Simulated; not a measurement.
# States layer by layer in SiC (10-10), 8 units

The density of states of SiC (10-10), 8 units, projected onto the atoms of each layer (PBEsol, 8 × 6 k-points in the plane). Symbols along the top name the layers, the dashed line is the valence edge. The brightest or darkest 1 % of values share one colour.

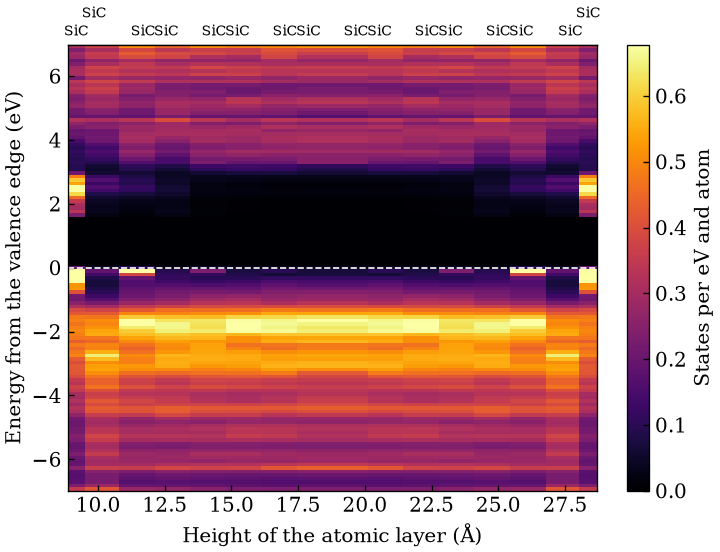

On this mesh of k-points the gap is 1.56 eV, and no layer has states in it. The sheet is a model: the run doesn't tell whether it can be made.

Unless a measurement is named, the values are calculated.

The run (SCF and DOS, PBEsol, SiC, 32 atoms, k-mesh 8×6×1, cutoff 420 eV) took 64 s on 4 threads of Arm Neoverse V1, shared host.
